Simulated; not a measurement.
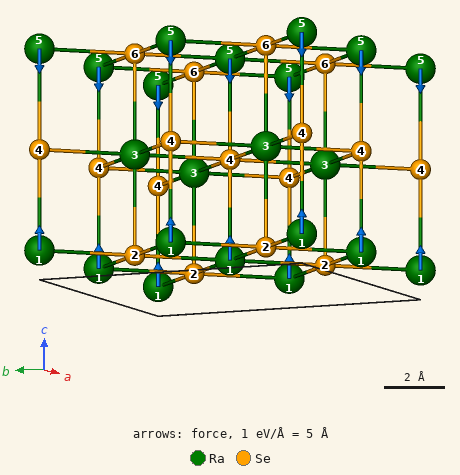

Starting geometry of a slab of composition RaSe (cut from the Fm-3m phase) with the computed forces as blue arrows. The picture is a ball-and-stick view of the 2 × 2 repeat of the cell, outlined in the plane, without the vacuum, seen from a free direction.

The slab is the (1 0 0) face of RaSe.

These are results of DFT PBE, scalar-relativistic, plane waves, PAW, not measurements.

Input file:
```yaml
crystal:
  lattice:
    - [4.8492244527, 0.0, 0.0]
    - [0.0, 4.8492244527, 0.0]
    - [0.0, 0.0, 21.857838988]
  atoms:
    - { symbol: Ra, position: [0.0, 0.0, 0.3431263266] }
    - { symbol: Se, position: [0.5, 0.5, 0.3431263266] }
    - { symbol: Ra, position: [0.5, 0.5, 0.5] }
    - { symbol: Se, position: [0.0, 0.0, 0.5] }
    - { symbol: Ra, position: [0.0, 0.0, 0.6568736734] }
    - { symbol: Se, position: [0.5, 0.5, 0.6568736734] }
basis:
  ecutwfc: 600
  ecutrho_ratio: 5
kpoints:
  mp_grid: { grid: [6, 6, 1] }
hamiltonian:
  xc: pbe
scf:
  occupations: { method: gaussian, width: 0.05 }
output:
  forces: true
  eigenvalues: true
relax:
  adjacent_minimum: "off"
  f_tol: 0.02
  max_steps: 60
efield:
  axis: 3
  dipole_correction: true
  ramp_width: 0.04
```

Command:
```bash
dft run input.yaml --threads 2 --pin off --max-ram 5632MiB --backend cpu --events-out ev --progress --plain --runs-dir out
```

**What follows when this structure is relaxed?**

It isn't relaxed: the largest force vector, on Ra atoms, is 0.17 eV/Å. The atoms end up moving mostly along the starting forces (cosine between the two patterns 0.90). After 2 geometry steps the energy has fallen by 13.4 meV per cell of the calculation. The largest force component goes from 0.17 to 0.0061 eV/Å. The largest moves relative to the structure's centre, 0.071 Å, are those of Ra1 and Ra5. Ra5 goes along the normal (−c). Largest moves by element: Ra 0.071 Å, Se 0.037 Å. The lattice vectors keep their values. Some distances before and after: Ra1–Se4 3.429 → 3.358 Å, Ra3–Se6 3.429 → 3.392 Å.

Cost: the PBE relaxation behind this (6 atoms in its input) took 1.8 min on 2 threads of Arm Neoverse V1, with a peak memory of 1.8 GiB. The host was shared with other jobs. The program was a development build.
